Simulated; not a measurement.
## Geometry relaxation of Zn33Se32 (part 1 of 2)

Zn33Se32 (defect cell, 65 atoms in the cell), computed with DFT, PBEsol, PAW, plane waves.

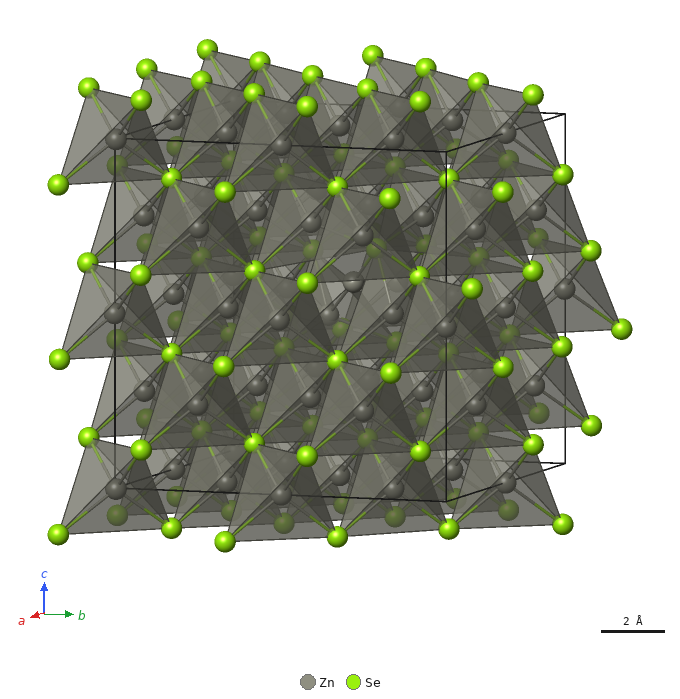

The input geometry (polyhedral view of the cell of the calculation, seen slightly off an axis; polyhedra are completed across the faces of the cell). An atom can appear more than once, as a periodic image.

### Input file
```yaml
crystal:
  lattice:
    - [11.266746, 0.000000, 0.000000]
    - [0.000000, 11.266746, 0.000000]
    - [0.000000, 0.000000, 11.266746]
  atoms:
    - { symbol: Zn, position: [0.002142, 0.003792, 0.997374] }
    - { symbol: Zn, position: [0.999015, 0.998272, 0.499146] }
    - { symbol: Zn, position: [0.997689, 0.500788, 0.000010] }
    - { symbol: Zn, position: [0.003376, 0.496011, 0.500642] }
    - { symbol: Zn, position: [0.500574, 0.999888, 0.999429] }
    - { symbol: Zn, position: [0.499004, 0.997592, 0.500019] }
    - { symbol: Zn, position: [0.496990, 0.497783, 0.000717] }
    - { symbol: Zn, position: [0.449785, 0.447003, 0.452202] }
    - { symbol: Zn, position: [0.251109, 0.249385, 0.000014] }
    - { symbol: Zn, position: [0.247226, 0.250129, 0.500827] }
    - { symbol: Zn, position: [0.250133, 0.749707, 0.999050] }
    - { symbol: Zn, position: [0.249794, 0.753940, 0.496928] }
    - { symbol: Zn, position: [0.748735, 0.246580, 0.998892] }
    - { symbol: Zn, position: [0.748816, 0.250420, 0.498466] }
    - { symbol: Zn, position: [0.750664, 0.750998, 0.000029] }
    - { symbol: Zn, position: [0.748239, 0.748683, 0.500277] }
    - { symbol: Zn, position: [0.251839, 0.997376, 0.250159] }
    - { symbol: Zn, position: [0.249380, 0.001765, 0.751865] }
    - { symbol: Zn, position: [0.252499, 0.498925, 0.247300] }
    - { symbol: Zn, position: [0.252806, 0.502037, 0.748721] }
    - { symbol: Zn, position: [0.749671, 0.998782, 0.249876] }
    - { symbol: Zn, position: [0.751181, 0.998030, 0.751865] }
    - { symbol: Zn, position: [0.748204, 0.499362, 0.251632] }
    - { symbol: Zn, position: [0.749769, 0.501474, 0.752510] }
    - { symbol: Zn, position: [0.999944, 0.248831, 0.247645] }
    - { symbol: Zn, position: [0.999468, 0.251469, 0.754152] }
    - { symbol: Zn, position: [0.002157, 0.750226, 0.249805] }
    - { symbol: Zn, position: [0.998919, 0.747408, 0.750664] }
    - { symbol: Zn, position: [0.501626, 0.250112, 0.248826] }
    - { symbol: Zn, position: [0.500857, 0.248896, 0.747961] }
    - { symbol: Zn, position: [0.498207, 0.748366, 0.251684] }
    - { symbol: Zn, position: [0.501575, 0.752017, 0.751629] }
    - { symbol: Zn, position: [0.563173, 0.563506, 0.563368] }
    - { symbol: Se, position: [0.125179, 0.124052, 0.127132] }
    - { symbol: Se, position: [0.125221, 0.122565, 0.627059] }
    - { symbol: Se, position: [0.124704, 0.624596, 0.128594] }
    - { symbol: Se, position: [0.123121, 0.624938, 0.623463] }
    - { symbol: Se, position: [0.622479, 0.126260, 0.126703] }
    - { symbol: Se, position: [0.625200, 0.125780, 0.623351] }
    - { symbol: Se, position: [0.620484, 0.626048, 0.123547] }
    - { symbol: Se, position: [0.675941, 0.673021, 0.674891] }
    - { symbol: Se, position: [0.373251, 0.371690, 0.125022] }
    - { symbol: Se, position: [0.374834, 0.373253, 0.627046] }
    - { symbol: Se, position: [0.375308, 0.872553, 0.124244] }
    - { symbol: Se, position: [0.374716, 0.873816, 0.624643] }
    - { symbol: Se, position: [0.872994, 0.374536, 0.127947] }
    - { symbol: Se, position: [0.876652, 0.377014, 0.622111] }
    - { symbol: Se, position: [0.875271, 0.876380, 0.125394] }
    - { symbol: Se, position: [0.876329, 0.874016, 0.625054] }
    - { symbol: Se, position: [0.373975, 0.124052, 0.379450] }
    - { symbol: Se, position: [0.375351, 0.127437, 0.871972] }
    - { symbol: Se, position: [0.374413, 0.625656, 0.373214] }
    - { symbol: Se, position: [0.375597, 0.621413, 0.874169] }
    - { symbol: Se, position: [0.875748, 0.126184, 0.375763] }
    - { symbol: Se, position: [0.875403, 0.125877, 0.876438] }
    - { symbol: Se, position: [0.877247, 0.626690, 0.375136] }
    - { symbol: Se, position: [0.874821, 0.626116, 0.871062] }
    - { symbol: Se, position: [0.127004, 0.373351, 0.375784] }
    - { symbol: Se, position: [0.125340, 0.377059, 0.874646] }
    - { symbol: Se, position: [0.123982, 0.877030, 0.376356] }
    - { symbol: Se, position: [0.126772, 0.874522, 0.875698] }
    - { symbol: Se, position: [0.621876, 0.374054, 0.374539] }
    - { symbol: Se, position: [0.627148, 0.376376, 0.873221] }
    - { symbol: Se, position: [0.626225, 0.872521, 0.378493] }
    - { symbol: Se, position: [0.626046, 0.873561, 0.876044] }
  symmetry: { detect: false }
kpoints:
  mp_grid: { grid: [1, 1, 1], shift: [0.25, 0.25, 0.25] }
hamiltonian:
  xc: pbesol
scf:
  occupations: { method: fermi_dirac, width: 0.01 }
relax:
  f_tol: 0.03
  max_steps: 80
  escape_saddle: false
  adjacent_minimum: "off"
output:
  forces: true
  eigenvalues: true
  populations: true
```

Machine: 1 × NVIDIA H100 80GB HBM3, 4 threads of AMD EPYC, 45 GiB of memory available, shared host.

Launch command:
```bash
dft run in.yaml --threads 4 --pin off --max-ram 42750MiB --runs-dir r --events-out ev --progress --plain --backend cuda --devices 0, --max-vram 37GiB
```

### Output
```
Pseudopotentials: kind: paw
Functional definition: PBEsol
  exchange = pbesol_x
  correlation = pbesol_c
Crystal: 65 atoms, lattice volume = 1430.196 Å³
Basis set: ecut = 420 eV, 28017 PW (Γ), exchange–correlation on 160×160×160 points (8 copies of the dense FFT grid, shifted against one another)
Bands: 545, of which v1, the nominal top of the filled ones, is band 454 counted from 1 (453 counted from 0)
Symmetry: 1 space group operations
k-points: 1
Non-local potential: Zn, projectors of the file, l = 0: 2, l = 1: 2, l = 2: 3, l = 3: 1
Non-local potential: Se, projectors of the file, l = 0: 2, l = 1: 2, l = 2: 3, l = 3: 1
PAW form: soft (Blöchl's): semilocal exchange-correlation on the pseudo side does not see the compensation charge
PAW frozen core: Zn, regenerated for the run's functional, and the local potential with it (the file was generated under x = pbe(κ = 0.804, μ = 0.2195149727645171), c = pbe(β = 0.06672455060314922))
PAW frozen core: Se, regenerated for the run's functional, and the local potential with it (the file was generated under x = pbe(κ = 0.804, μ = 0.2195149727645171), c = pbe(β = 0.06672455060314922))
PAW one-centre angular grid: Zn, 590 points (default); XC on 64 Gauss nodes
PAW one-centre angular grid: Se, 590 points (default); XC on 64 Gauss nodes
Initial density: superposition of atomic densities (neutral atoms: chi_scale 0, normalization atom), corrected by the library's trained network
Initial wavefunctions: pseudopotential atomic-orbital guess
Functional: x = pbesol(κ = 0.804, μ = 0.12345679012345678), c = pbesol(β = 0.046)
SCF iter   1: F=—  HF=-281882.765078 eV  |F-HF|=—  |Δ(HF+E_count)|=         —  Δρ=5.50e-3  dr2=1.17e0  ethr=1.77e-3  ⟨swp⟩=6.0  Hψ=2125  notcnv=0
preconditioner: auto → Resta (q_TF=auto, 2.529 Å⁻¹)  ε∞=5.7  [insulator: Δε(μ)=0.836 eV  Ē_g=10.937 eV  σ=0.010 eV  W_gap=1.00  n_scr=388 (ndim 8)  ℏωp=23.8 eV  f_vac=0.108  D(μ)=0.00/eV (n_scr^D=0)  ε∞_Penn≈5.7]
SCF iter   2: F=—  HF=-281882.515853 eV  |F-HF|=—  |Δ(HF+E_count)|=   2.49e-1  Δρ=2.53e-3  dr2=2.77e-1  ethr=1.29e-4  ⟨swp⟩=2.0  Hψ=633  notcnv=0  defer=86
SCF iter   3: F=—  HF=-281882.461643 eV  |F-HF|=—  |Δ(HF+E_count)|=   5.42e-2  Δρ=2.08e-3  dr2=5.84e-2  ethr=3.05e-5  ⟨swp⟩=3.0  Hψ=760  notcnv=0  defer=86
SCF iter   4: F=—  HF=-281882.436864 eV  |F-HF|=—  |Δ(HF+E_count)|=   2.48e-2  Δρ=6.32e-4  dr2=8.90e-3  ethr=6.43e-6  ⟨swp⟩=2.0  Hψ=894  notcnv=0  defer=86
SCF iter   5: F=—  HF=-281882.437840 eV  |F-HF|=—  |Δ(HF+E_count)|=   9.76e-4  Δρ=2.25e-4  dr2=1.26e-3  ethr=9.80e-7  ⟨swp⟩=2.0  Hψ=758  notcnv=0  defer=86
SCF iter   6: F=—  HF=-281882.438028 eV  |F-HF|=—  |Δ(HF+E_count)|=   1.88e-4  Δρ=1.09e-4  dr2=1.98e-4  ethr=1.38e-7  ⟨swp⟩=2.0  Hψ=903  notcnv=0  defer=86
SCF iter   7: F=—  HF=-281882.438073 eV  |F-HF|=—  |Δ(HF+E_count)|=   4.50e-5  Δρ=9.53e-5  dr2=8.22e-5  ethr=2.18e-8  ⟨swp⟩=3.0  Hψ=1077  notcnv=0  defer=86
SCF iter   8: F=-281882.438063 eV  HF=-281882.438061 eV  |F-HF|=2.40e-6  |Δ(HF+E_count)|=   1.17e-5  Δρ=2.32e-5  dr2=9.37e-6  ethr=2.48e-9  ⟨swp⟩=9.0  Hψ=3213  notcnv=0
SCF 1 converged in 8 iterations: F = -281882.438063 eV  dr2 = 9.37e-6
  greatest PAW one-centre occupation: 1.000 electrons in one spin orbital (limit 2), on the Se atom at site 40 (counted from 0), in its partial waves of l = 2
relax step   1: F+E_penalty+E_count = -281882.43806339 eV  Δ(F+E_penalty+E_count) = +0.000e0 eV  max|allowed force component| = 1.575e0 eV/Å  Δτ_max = 0.0000 Å  (8 SCF iters, dr2 threshold 2.25e-5 eV, accepted)
Initial density: handed on by an earlier stage of this run
Initial wavefunctions: those handed on with the density
iter 1 solved again at ethr=7.07e-5 eV; its pass at ethr=3.10e-3 eV (dr2=6.42e-1 eV) is discarded
SCF iter   1: F=—  HF=-281883.891862 eV  |F-HF|=—  |Δ(HF+E_count)|=         —  Δρ=7.76e-3  dr2=6.35e-1  ethr=7.07e-5  ⟨swp⟩=1.0  Hψ=1866  notcnv=0  defer=86
preconditioner: auto → Resta (q_TF=auto, 2.529 Å⁻¹)  ε∞=5.7  [insulator: Δε(μ)=0.936 eV  Ē_g=10.967 eV  σ=0.010 eV  W_gap=1.00  n_scr=388 (ndim 8)  ℏωp=23.8 eV  f_vac=0.097  D(μ)=0.00/eV (n_scr^D=0)  ε∞_Penn≈5.7]
SCF iter   2: F=—  HF=-281883.717424 eV  |F-HF|=—  |Δ(HF+E_count)|=   1.74e-1  Δρ=3.69e-3  dr2=1.25e-1  ethr=7.00e-5  ⟨swp⟩=2.0  Hψ=774  notcnv=0  defer=86
SCF iter   3: F=—  HF=-281883.687365 eV  |F-HF|=—  |Δ(HF+E_count)|=   3.01e-2  Δρ=1.38e-3  dr2=1.74e-2  ethr=1.38e-5  ⟨swp⟩=3.0  Hψ=981  notcnv=0  defer=86
SCF iter   4: F=—  HF=-281883.681508 eV  |F-HF|=—  |Δ(HF+E_count)|=   5.86e-3  Δρ=4.58e-4  dr2=2.89e-3  ethr=1.92e-6  ⟨swp⟩=2.0  Hψ=758  notcnv=0  defer=86
SCF iter   5: F=—  HF=-281883.681922 eV  |F-HF|=—  |Δ(HF+E_count)|=   4.15e-4  Δρ=1.02e-4  dr2=2.21e-4  ethr=3.18e-7  ⟨swp⟩=2.0  Hψ=939  notcnv=0  defer=86
SCF iter   6: F=-281883.681838 eV  HF=-281883.681953 eV  |F-HF|=1.15e-4  |Δ(HF+E_count)|=   3.07e-5  Δρ=8.43e-5  dr2=7.88e-5  ethr=1.10e-8  ⟨swp⟩=9.0  Hψ=2805  notcnv=0
SCF iter   7: F=-281883.681922 eV  HF=-281883.681926 eV  |F-HF|=3.53e-6  |Δ(HF+E_count)|=   2.75e-5  Δρ=2.90e-5  dr2=1.14e-5  ethr=8.68e-9  ⟨swp⟩=5.0  Hψ=2153  notcnv=0
SCF 2 converged in 7 iterations: F = -281883.681922 eV  dr2 = 1.14e-5
relax step   2: F+E_penalty+E_count = -281883.68192211 eV  Δ(F+E_penalty+E_count) = -1.244e0 eV  max|allowed force component| = 6.573e-1 eV/Å  Δτ_max = 0.1949 Å  (7 SCF iters, dr2 threshold 1.00e-4 eV, accepted)
preconditioner: auto → Resta (q_TF=auto, 2.529 Å⁻¹)  ε∞=5.7  [insulator: Δε(μ)=1.245 eV  Ē_g=10.954 eV  σ=0.010 eV  W_gap=1.00  n_scr=388 (ndim 8)  ℏωp=23.8 eV  f_vac=0.098  D(μ)=0.00/eV (n_scr^D=0)  ε∞_Penn≈5.7]
relax step   3: F+E_penalty+E_count = -281883.97551728 eV  Δ(F+E_penalty+E_count) = -2.936e-1 eV  max|allowed force component| = 2.774e-1 eV/Å  Δτ_max = 0.1976 Å  (6 SCF iters, dr2 threshold 2.70e-5 eV, accepted)
preconditioner: auto → Resta (q_TF=auto, 2.529 Å⁻¹)  ε∞=5.7  [insulator: Δε(μ)=1.409 eV  Ē_g=10.956 eV  σ=0.010 eV  W_gap=1.00  n_scr=388 (ndim 8)  ℏωp=23.8 eV  f_vac=0.098  D(μ)=0.00/eV (n_scr^D=0)  ε∞_Penn≈5.7]
SCF iter   7: F=-281884.048928 eV  HF=-281884.048931 eV  |F-HF|=3.13e-6  |Δ(HF+E_count)|=   8.06e-7  Δρ=1.69e-5  dr2=3.99e-6  ethr=1.48e-9  ⟨swp⟩=5.0  Hψ=2055  notcnv=0
SCF 4 converged in 7 iterations: F = -281884.048928 eV  dr2 = 3.99e-6
relax step   4: F+E_penalty+E_count = -281884.04892756 eV  Δ(F+E_penalty+E_count) = -7.341e-2 eV  max|allowed force component| = 1.119e-1 eV/Å  Δτ_max = 0.2000 Å  (7 SCF iters, dr2 threshold 1.34e-5 eV, accepted)
SCF iter   1: F=—  HF=-281884.061795 eV  |F-HF|=—  |Δ(HF+E_count)|=         —  Δρ=1.17e-3  dr2=1.15e-2  ethr=1.13e-5  ⟨swp⟩=5.0  Hψ=1012  notcnv=0  defer=86
preconditioner: auto → Resta (q_TF=auto, 2.529 Å⁻¹)  ε∞=5.7  [insulator: Δε(μ)=1.397 eV  Ē_g=10.952 eV  σ=0.010 eV  W_gap=1.00  n_scr=388 (ndim 8)  ℏωp=23.8 eV  f_vac=0.098  D(μ)=0.00/eV (n_scr^D=0)  ε∞_Penn≈5.7]
SCF iter   2: F=—  HF=-281884.057076 eV  |F-HF|=—  |Δ(HF+E_count)|=   4.72e-3  Δρ=5.61e-4  dr2=2.40e-3  ethr=1.27e-6  ⟨swp⟩=2.0  Hψ=940  notcnv=0  defer=86
SCF iter   3: F=—  HF=-281884.057589 eV  |F-HF|=—  |Δ(HF+E_count)|=   5.14e-4  Δρ=1.00e-4  dr2=9.44e-5  ethr=2.64e-7  ⟨swp⟩=2.0  Hψ=804  notcnv=0  defer=86
SCF iter   4: F=—  HF=-281884.057932 eV  |F-HF|=—  |Δ(HF+E_count)|=   3.42e-4  Δρ=6.33e-5  dr2=3.95e-5  ethr=1.04e-8  ⟨swp⟩=2.0  Hψ=761  notcnv=0  defer=86
SCF iter   5: F=—  HF=-281884.057923 eV  |F-HF|=—  |Δ(HF+E_count)|=   8.77e-6  Δρ=1.32e-5  dr2=2.81e-6  ethr=4.35e-9  ⟨swp⟩=2.0  Hψ=760  notcnv=0  defer=86
SCF iter   6: F=-281884.057923 eV  HF=-281884.057923 eV  |F-HF|=2.70e-7  |Δ(HF+E_count)|=   3.25e-8  Δρ=5.14e-6  dr2=5.39e-7  ethr=2.25e-10  ⟨swp⟩=11.0  Hψ=2504  notcnv=0
SCF 5 converged in 6 iterations: F = -281884.057923 eV  dr2 = 5.39e-7
relax step   5: F+E_penalty+E_count = -281884.05792256 eV  Δ(F+E_penalty+E_count) = -8.995e-3 eV  max|allowed force component| = 5.501e-2 eV/Å  Δτ_max = 0.0398 Å  (6 SCF iters, dr2 threshold 2.04e-6 eV, accepted)
SCF iter   1: F=—  HF=-281884.057679 eV  |F-HF|=—  |Δ(HF+E_count)|=         —  Δρ=3.93e-4  dr2=2.35e-3  ethr=2.38e-6  ⟨swp⟩=4.0  Hψ=956  notcnv=0  defer=86
preconditioner: auto → Resta (q_TF=auto, 2.529 Å⁻¹)  ε∞=5.7  [insulator: Δε(μ)=1.394 eV  Ē_g=10.949 eV  σ=0.010 eV  W_gap=1.00  n_scr=388 (ndim 8)  ℏωp=23.8 eV  f_vac=0.098  D(μ)=0.00/eV (n_scr^D=0)  ε∞_Penn≈5.7]
SCF iter   2: F=—  HF=-281884.057094 eV  |F-HF|=—  |Δ(HF+E_count)|=   5.85e-4  Δρ=1.86e-4  dr2=4.37e-4  ethr=2.59e-7  ⟨swp⟩=2.0  Hψ=889  notcnv=0  defer=86
SCF iter   3: F=—  HF=-281884.056983 eV  |F-HF|=—  |Δ(HF+E_count)|=   1.12e-4  Δρ=3.09e-5  dr2=1.10e-5  ethr=4.81e-8  ⟨swp⟩=2.0  Hψ=787  notcnv=0  defer=86
SCF iter   4: F=—  HF=-281884.058589 eV  |F-HF|=—  |Δ(HF+E_count)|=   1.61e-3  Δρ=2.26e-5  dr2=5.42e-6  ethr=1.22e-9  ⟨swp⟩=2.0  Hψ=788  notcnv=0  defer=86
SCF iter   5: F=—  HF=-281884.058587 eV  |F-HF|=—  |Δ(HF+E_count)|=   1.76e-6  Δρ=6.77e-6  dr2=7.25e-7  ethr=5.97e-10  ⟨swp⟩=2.0  Hψ=721  notcnv=0  defer=86
SCF iter   6: F=—  HF=-281884.058587 eV  |F-HF|=—  |Δ(HF+E_count)|=   1.59e-7  Δρ=2.30e-6  dr2=1.51e-7  ethr=1.10e-11  ⟨swp⟩=10.0  Hψ=2772  notcnv=0
SCF iter   7: F=-281884.058587 eV  HF=-281884.058587 eV  |F-HF|=8.56e-9  |Δ(HF+E_count)|=   4.02e-8  Δρ=1.28e-6  dr2=2.83e-8  ethr=1.10e-11  ⟨swp⟩=5.0  Hψ=1798  notcnv=0
SCF 6 converged in 7 iterations: F = -281884.058587 eV  dr2 = 2.83e-8
relax step   6: F+E_penalty+E_count = -281884.05858702 eV  Δ(F+E_penalty+E_count) = -6.645e-4 eV  max|allowed force component| = 8.006e-3 eV/Å  Δτ_max = 0.0287 Å  (7 SCF iters, accepted)
```

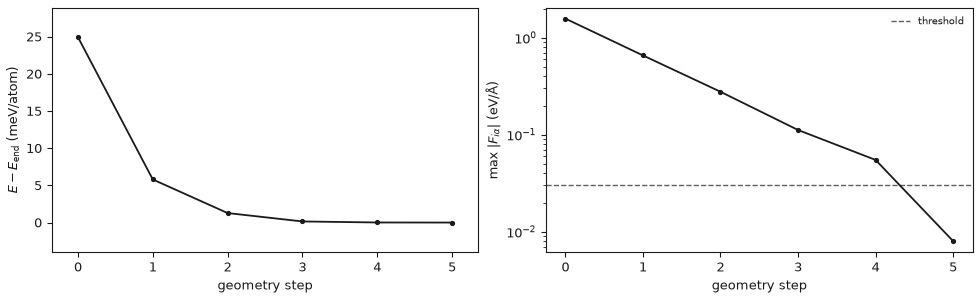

Progress of the relaxation, step by step (the first geometry is step 0 here and step 1 in the log).

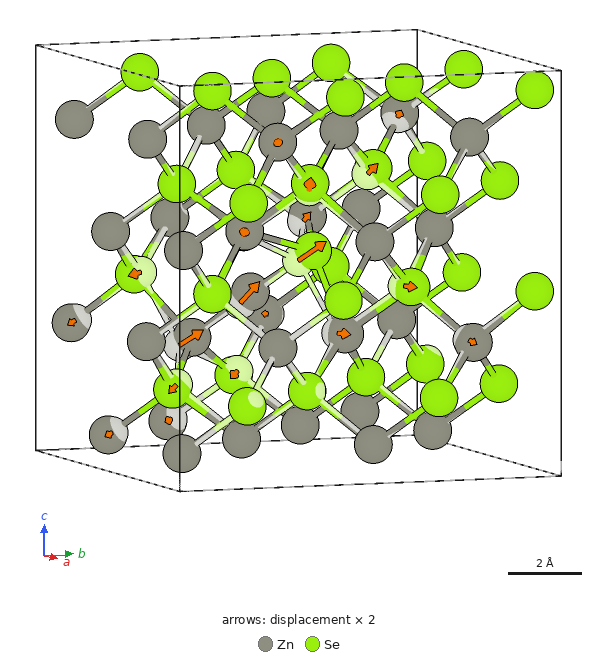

Start (faint) and end (solid) with the displacements as orange arrows, magnified 2 times (ball-and-stick view of the cell of the calculation (origin shifted), seen slightly off an axis). Se41 moves most: 0.51 Å. Largest moves by element: Se 0.51 Å, Zn 0.43 Å. The cell doesn't change. Distances before and after: Zn24–Se41 2.279 → 2.475 Å, Zn16–Se41 2.294 → 2.467 Å, Zn32–Se41 2.324 → 2.476 Å, Zn8–Se62 2.280 → 2.420 Å. Among the angles that change: Zn33–Zn8–Se52 85.1° → 101.1°, Zn33–Zn8–Se62 86.6° → 101.6°, Zn8–Se43–Zn10 85.6° → 99.4°. The energy falls by 24.9 meV per atom in 5 geometry steps. The largest force component goes from 1.6 to 0.008 eV/Å. (Atoms are counted from 1 in the order of the input.)

Run time: the PBEsol relaxation behind this (65 atoms in its input) took 8.3 s of wall time on one NVIDIA H100 GPU, with 4 threads of AMD EPYC 7R13. The machine was shared, so the time is rough. The program was a development build.
